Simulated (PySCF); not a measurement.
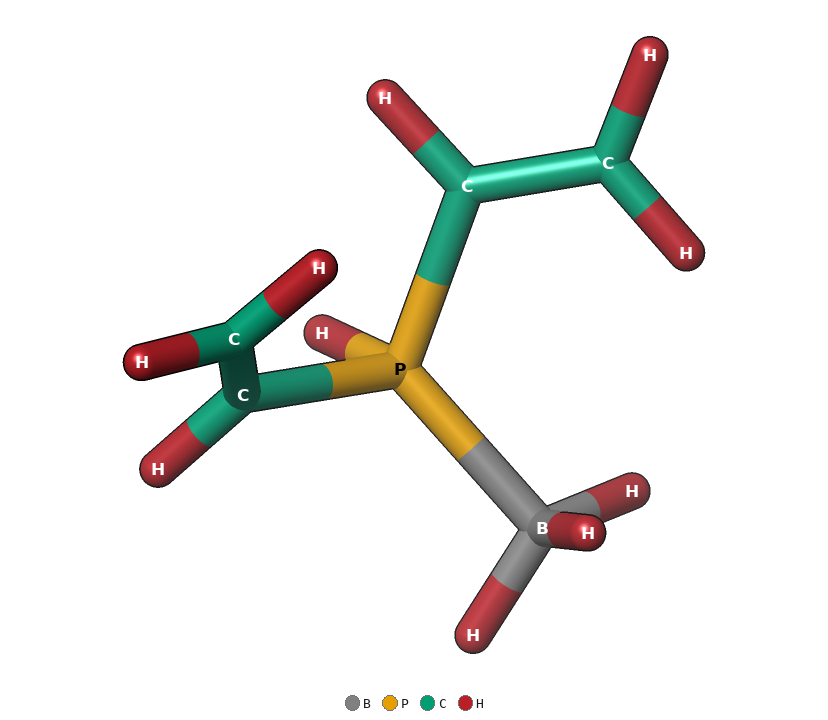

Rendered structure (stick style). Every bond is drawn as one stick, whatever its order.

The geometry was computed by an optimisation with GFN2-xTB. No frequency run is at hand to confirm it as a minimum.

Give the formula.

C₄H₁₀BP, 16 atoms: 4 carbon, 10 hydrogen, 1 boron and 1 phosphorus.

Give the symmetry (Schoenflies symbol).

C1.

The parts below concern this one geometry. Atoms keep their numbers from picture to picture.

**Spin–spin coupling**

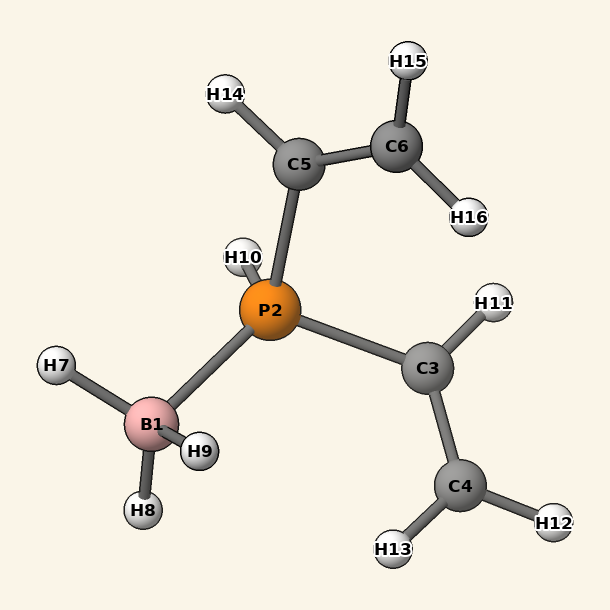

No frequency run is at hand to confirm it as a minimum. Method: B3LYP/pcJ-1 indirect spin-spin coupling, non-relativistic, gas phase (PySCF 2.14.0). Isotopes: 11B, 13C, 1H, 31P.

Give the spin–spin coupling constants of these pairs, with the number of bonds between them: B1/H8, B1/P2, B1/H9, P2/C5, P2/C3, P2/C4, P2/H9, P2/H11, B1/H11, P2/H13, P2/H15, P2/H16.

| pair | bonds apart | J (Hz) |
| --- | --- | --- |
| B1, H8 | 1 | 109.4 |
| B1, P2 | 1 | 30.6 |
| B1, H9 | 1 | 110.3 |
| P2, C5 | 1 | 41.1 |
| P2, C3 | 1 | 38.1 |
| P2, C4 | 2 | 14.3 |
| P2, H9 | 2 | −10.9 |
| P2, H11 | 2 | 8.8 |
| B1, H11 | 3 | 0.8 |
| P2, H13 | 3 | 24.4 |
| P2, H15 | 3 | 35.7 |
| P2, H16 | 3 | 21.7 |

**Dipole moment**

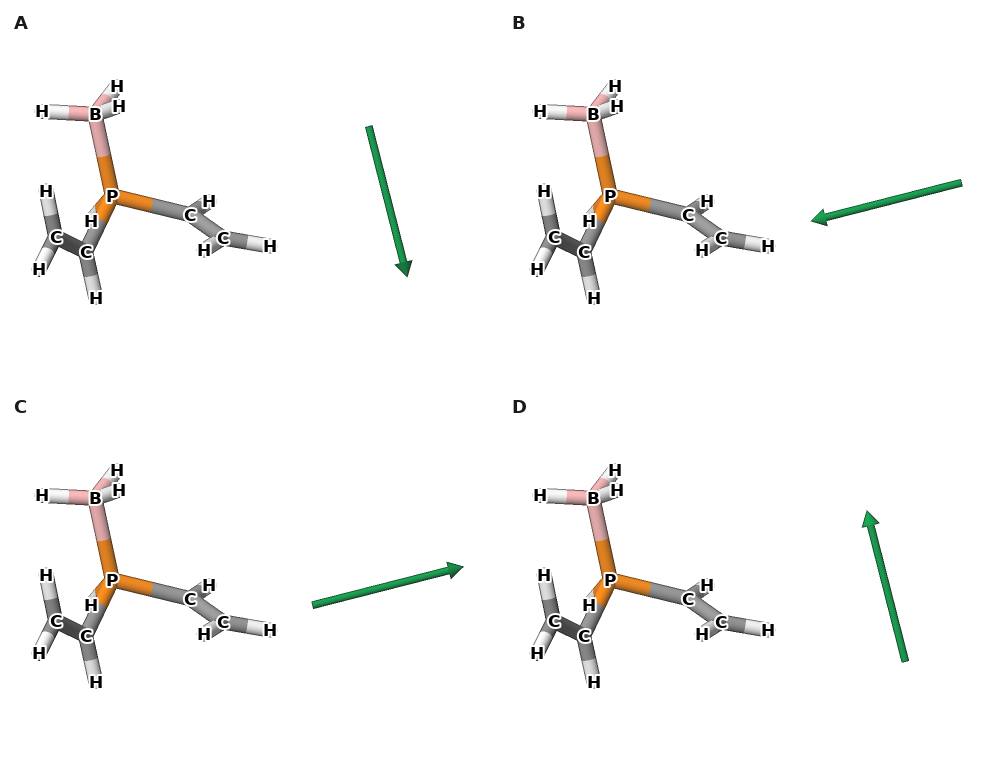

The same molecule four times, each with an arrow. No frequency run is at hand to confirm it as a minimum. Method: B3LYP/pcJ-1, gas phase (PySCF 2.14.0).

Which arrow points along the dipole moment, from the negative to the positive end?

A. The dipole moment is 4.65 D.

**Quadrupole coupling**

No frequency run is at hand to confirm it as a minimum. Electric field gradients from the ground-state density, B3LYP/pcJ-1 (PySCF 2.14.0), non-relativistic apart from any core potentials.

Give the largest field-gradient component, the quadrupole coupling constant and the asymmetry for 11B at B1 (Q = 40.59 mb), 2H at H7 (Q = 2.86 mb), 2H at H8 (Q = 2.86 mb), 2H at H9 (Q = 2.86 mb), 2H at H10 (Q = 2.86 mb).

| atom | V_zz (a.u.) | e²qQ/h (MHz) | η |
| --- | --- | --- | --- |
| B1 | 0.203 | 1.94 | 0.02 |
| H7 | 0.224 | 0.150 | 0.07 |
| H8 | 0.222 | 0.149 | 0.06 |
| H9 | 0.218 | 0.147 | 0.07 |
| H10 | 0.186 | 0.125 | 0.05 |

The geometry is semi-empirical. Around B, P such bond lengths and angles can be off by a tenth of an ångström or more and by several degrees, and values that hang on the shape move with them.

Timing: the B3LYP/pcJ-1 indirect spin-spin coupling run behind this (16 atoms in its input) took 2.2 min on one thread (processor not recorded).
